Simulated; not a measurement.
**Run report: AlSiH7O2, nudged elastic band (part 2 of 2)**

AlSiH7O2; RKS r2SCAN-D4/6-31G*. It belongs to a series of runs on one base structure; here: band between the two ends.

Geometry of the input (Å):
```
Al -1.3413  -0.3270  0.6316
O  -0.3404  -1.3244  1.6956
H  -1.7133  -0.9402  -0.7996
H  -2.3041  0.7284  1.3489
H  0.8336  -0.0403  0.8819
O  0.4061  0.5485  0.2063
Si 1.1190  0.6523  -1.3425
H  -0.5789  -1.3986  2.6269
H  0.1785  1.4637  -2.1418
H  2.4265  1.3362  -1.1885
H  1.3146  -0.6986  -1.9188
```

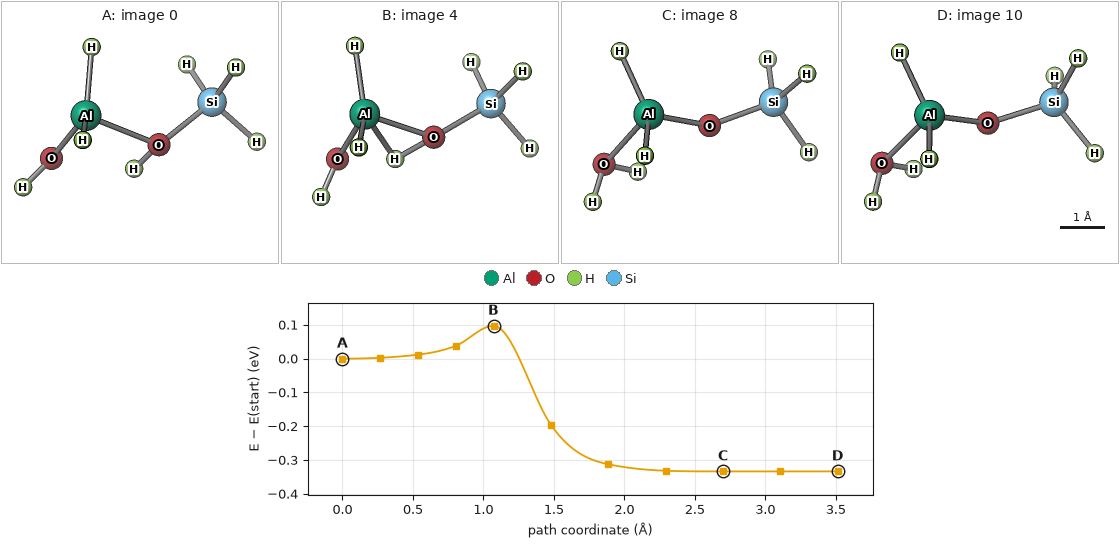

Images of the last band (counted from 0; ball-and-stick, seen at a tilt) above the energy along the path; the line is a cubic interpolation that uses the forces. The highest image is number 4, 0.097 eV above the start and 0.431 eV above the end (the climbing image); the end lies 0.334 eV below the start. The path is 3.51 Å long. The band converged in 16 iterations.

```
Total energy: -18680.12233998 eV, -686.4818341525 hartree
Atom 0 at    -1.441189    -0.282459     0.554101 Å, force     0.002423    -0.002743    -0.003537 eV/Å
Atom 1 at    -0.233909    -1.244787     1.590695 Å, force    -0.004222     0.010184    -0.000574 eV/Å
Atom 2 at    -2.022581    -1.085552    -0.688935 Å, force    -0.000141    -0.000264     0.000066 eV/Å
Atom 3 at    -2.301499     0.736148     1.426281 Å, force     0.000314    -0.000616     0.000387 eV/Å
Atom 4 at     0.488945    -0.368853     0.907251 Å, force     0.000396    -0.002308    -0.001882 eV/Å
Atom 5 at     0.277712     0.434552     0.098194 Å, force    -0.000695     0.003113     0.005237 eV/Å
Atom 6 at     1.174852     0.664099    -1.303736 Å, force    -0.008762     0.006747    -0.003305 eV/Å
Atom 7 at    -0.242523    -1.085537     2.545886 Å, force     0.003427    -0.006025     0.001645 eV/Å
Atom 8 at     0.409923     1.581478    -2.184355 Å, force    -0.001194    -0.000596    -0.001453 eV/Å
Atom 9 at     2.478811     1.277408    -0.942078 Å, force     0.003150    -0.007539    -0.000056 eV/Å
Atom 10 at     1.411659    -0.626595    -2.003404 Å, force     0.005303     0.000047     0.003472 eV/Å
Dipole moment:     0.389702     0.092823     0.161634 e Å
this run last wrote the band of iteration 16 to [file]
```

The last band as extended XYZ (Å, eV, eV/Å)
```
11
Properties=species:S:1:pos:R:3:forces:R:3 image=0 energy=-18680.21952
Al   -1.3413   -0.3270    0.6316    0.0165  -0.0038  -0.0026
O    -0.3404   -1.3244    1.6956   -0.0090   0.0118  -0.0019
H    -1.7133   -0.9402   -0.7996   -0.0006   0.0014   0.0048
H    -2.3041    0.7284    1.3489   -0.0050   0.0023  -0.0018
H     0.8336   -0.0403    0.8819   -0.0050   0.0013  -0.0047
O     0.4061    0.5485    0.2063   -0.0131  -0.0055   0.0191
Si    1.1190    0.6523   -1.3425    0.0091   0.0029   0.0013
H    -0.5789   -1.3986    2.6269    0.0048  -0.0088   0.0040
H     0.1785    1.4637   -2.1418   -0.0037   0.0038  -0.0061
H     2.4265    1.3362   -1.1885    0.0062   0.0040  -0.0027
H     1.3146   -0.6986   -1.9188   -0.0002  -0.0092  -0.0094
11
Properties=species:S:1:pos:R:3:forces:R:3 image=1 energy=-18680.21696
Al   -1.3731   -0.3500    0.6389    0.0028   0.0039  -0.0026
O    -0.3454   -1.3116    1.7160    0.0038  -0.0044   0.0033
H    -1.8010   -1.0304   -0.7429    0.0084   0.0047  -0.0046
H    -2.3012    0.7461    1.3416   -0.0001  -0.0008  -0.0014
H     0.7898   -0.1081    0.8423    0.0081   0.0023   0.0033
O     0.3784    0.4890    0.1593   -0.0055   0.0079   0.0091
Si    1.1442    0.6695   -1.3531    0.0035  -0.0066  -0.0069
H    -0.5312   -1.3166    2.6622   -0.0089  -0.0051   0.0005
H     0.2401    1.5323   -2.1423   -0.0043  -0.0012   0.0028
H     2.4534    1.3282   -1.1203   -0.0023   0.0016  -0.0055
H     1.3462   -0.6484   -2.0019   -0.0056  -0.0024   0.0023
11
Properties=species:S:1:pos:R:3:forces:R:3 image=2 energy=-18680.20764
Al   -1.4156   -0.3585    0.6420    0.0021   0.0092   0.0005
O    -0.3321   -1.2977    1.6961    0.0158  -0.0264   0.0093
H    -1.9099   -1.0815   -0.6926    0.0154   0.0052  -0.0039
H    -2.3056    0.7501    1.3724    0.0005   0.0013  -0.0056
H     0.7117   -0.1603    0.8057    0.0255   0.0106   0.0015
O     0.3321    0.4581    0.1110   -0.0092   0.0130   0.0192
Si    1.1698    0.6747   -1.3527    0.0070  -0.0049  -0.0200
H    -0.4348   -1.2369    2.6530   -0.0397  -0.0078   0.0121
H     0.3218    1.5716   -2.1667   -0.0096  -0.0011   0.0037
H     2.4748    1.3072   -1.0375   -0.0014   0.0015  -0.0140
H     1.3878   -0.6267   -2.0307   -0.0064  -0.0004  -0.0027
11
Properties=species:S:1:pos:R:3:forces:R:3 image=3 energy=-18680.18157
Al   -1.4460   -0.3429    0.6220   -0.0084  -0.0318   0.0427
O    -0.2976   -1.2827    1.6433   -0.0391  -0.0473   0.0346
H    -1.9886   -1.0923   -0.6761    0.0192   0.0080   0.0046
H    -2.3103    0.7413    1.4121   -0.0046   0.0079  -0.0080
H     0.6040   -0.2351    0.8011    0.0734   0.0890  -0.0726
O     0.2929    0.4497    0.0954    0.0263   0.0113  -0.0037
Si    1.1818    0.6675   -1.3315    0.0029   0.0041  -0.0179
H    -0.3106   -1.1353    2.5974   -0.0662  -0.0373   0.0354
H     0.3817    1.5747   -2.1840   -0.0118   0.0002   0.0065
H     2.4809    1.2878   -0.9710    0.0088  -0.0002  -0.0164
H     1.4120   -0.6328   -2.0088   -0.0006  -0.0039  -0.0052
11
Properties=species:S:1:pos:R:3:forces:R:3 image=4 energy=-18680.12233
Al   -1.4412   -0.2825    0.5541    0.0024  -0.0027  -0.0035
O    -0.2339   -1.2448    1.5907   -0.0042   0.0102  -0.0006
H    -2.0226   -1.0856   -0.6889   -0.0001  -0.0003   0.0001
H    -2.3015    0.7361    1.4263    0.0003  -0.0006   0.0004
H     0.4889   -0.3689    0.9073    0.0004  -0.0023  -0.0019
O     0.2777    0.4346    0.0982   -0.0007   0.0031   0.0052
Si    1.1749    0.6641   -1.3037   -0.0088   0.0067  -0.0033
H    -0.2425   -1.0855    2.5459    0.0034  -0.0060   0.0016
H     0.4099    1.5815   -2.1844   -0.0012  -0.0006  -0.0015
H     2.4788    1.2774   -0.9421    0.0032  -0.0075  -0.0001
H     1.4117   -0.6266   -2.0034    0.0053   0.0000   0.0035
11
Properties=species:S:1:pos:R:3:forces:R:3 image=6 energy=-18680.53204
Al   -1.3726   -0.1608    0.4160    0.0205   0.0102   0.0117
O    -0.2407   -1.2661    1.6675   -0.0030  -0.0053   0.0150
H    -2.0597   -1.1373   -0.6359    0.0020  -0.0125   0.0043
H    -2.2222    0.7032    1.4564    0.0067   0.0041   0.0020
H     0.5629   -0.7835    1.3595    0.0248  -0.0503   0.0428
O     0.1810    0.5309   -0.0676   -0.0327   0.0119   0.0160
Si    1.1318    0.7441   -1.3875    0.0342  -0.0277  -0.0360
H    -0.3516   -1.0521    2.6090   -0.0492   0.0002   0.0140
H     0.5071    1.6634   -2.3816    0.0256   0.0171  -0.0205
H     2.4453    1.3126   -0.9655   -0.0181   0.0378  -0.0164
H     1.4190   -0.5545   -2.0705   -0.0109   0.0147  -0.0328
11
Properties=species:S:1:pos:R:3:forces:R:3 image=7 energy=-18680.55112
Al   -1.3331   -0.1919    0.4055   -0.0156   0.0150   0.0035
O    -0.3055   -1.2753    1.7588    0.0093  -0.0026  -0.0085
H    -2.0724   -1.2111   -0.5691    0.0108  -0.0057  -0.0015
H    -2.1521    0.7500    1.4066    0.0043   0.0058  -0.0057
H     0.5735   -0.9239    1.5001   -0.0061  -0.0088   0.0186
O     0.2239    0.4243   -0.1307    0.0122  -0.0196  -0.0011
Si    1.1447    0.7661   -1.4436    0.0015   0.0163   0.0018
H    -0.4692   -0.9783    2.6701   -0.0037   0.0035   0.0013
H     0.4810    1.7349   -2.3662   -0.0022  -0.0139   0.0003
H     2.4374    1.3694   -1.0045   -0.0026  -0.0027   0.0002
H     1.4719   -0.4644   -2.2271   -0.0080   0.0128  -0.0089
11
Properties=species:S:1:pos:R:3:forces:R:3 image=8 energy=-18680.55303
Al   -1.3338   -0.2144    0.3990    0.0095  -0.0017   0.0186
O    -0.3565   -1.2801    1.7991    0.0283  -0.0250  -0.0118
H    -2.1618   -1.2498   -0.4823   -0.0031   0.0104  -0.0057
H    -2.0568    0.8536    1.3468   -0.0137   0.0051  -0.0133
H     0.5392   -1.0209    1.4915   -0.0134  -0.0093   0.0205
O     0.2559    0.2396   -0.1976    0.0134  -0.0051  -0.0072
Si    1.1607    0.7649   -1.4584   -0.0068   0.0121   0.0236
H    -0.4645   -0.9124    2.6923   -0.0066   0.0143   0.0043
H     0.4093    1.7178   -2.3287    0.0069  -0.0114  -0.0181
H     2.3752    1.4699   -0.9529    0.0037   0.0057   0.0018
H     1.6335   -0.3685   -2.3090   -0.0183   0.0048  -0.0126
11
Properties=species:S:1:pos:R:3:forces:R:3 image=9 energy=-18680.55306
Al   -1.3128   -0.1916    0.4087   -0.0039  -0.0097   0.0015
O    -0.3891   -1.3196    1.7959    0.0056  -0.0073  -0.0024
H    -2.2130   -1.1691   -0.4673   -0.0046   0.0040  -0.0025
H    -1.9656    0.9167    1.3622   -0.0022   0.0021  -0.0035
H     0.5196   -1.1171    1.4856   -0.0016  -0.0071   0.0104
O     0.2944    0.1631   -0.2076    0.0116   0.0119  -0.0076
Si    1.1602    0.7658   -1.4619    0.0153   0.0067   0.0189
H    -0.4713   -0.9443    2.6890    0.0022   0.0048   0.0009
H     0.3126    1.5655   -2.3962    0.0041  -0.0080  -0.0124
H     2.2508    1.6544   -0.9628   -0.0051   0.0114   0.0087
H     1.8145   -0.3238   -2.2457   -0.0214  -0.0088  -0.0120
11
Properties=species:S:1:pos:R:3:forces:R:3 image=10 energy=-18680.55304
Al   -1.3104   -0.1674    0.4266   -0.0207   0.0010   0.0037
O    -0.4058   -1.3497    1.7832   -0.0010   0.0003  -0.0149
H    -2.2803   -1.0934   -0.4316    0.0065   0.0043   0.0028
H    -1.8873    0.9570    1.4113    0.0016  -0.0035  -0.0044
H     0.5049   -1.2050    1.4492    0.0035  -0.0021   0.0057
O     0.2897    0.1265   -0.2348    0.0090   0.0030   0.0014
Si    1.1590    0.7658   -1.4674    0.0034   0.0038  -0.0074
H    -0.4412   -0.9601    2.6733    0.0021  -0.0006   0.0074
H     0.2904    1.3959   -2.5067   -0.0026  -0.0025   0.0027
H     2.0976    1.8135   -0.9661   -0.0010  -0.0005   0.0008
H     1.9837   -0.2832   -2.1371   -0.0007  -0.0033   0.0021
```

Key numbers

```tsv
quantity	value
outcome	converged
highest image above the start	0.097 eV
highest image above the end	0.431 eV
hardware	2 threads of Arm Neoverse V2, 24 GiB of memory available, shared host
wall time	7 min (CPU time 14 min)
peak memory	0.15 GiB
```

Notes

Whether the highest image is a saddle point, and of what order, was not checked.
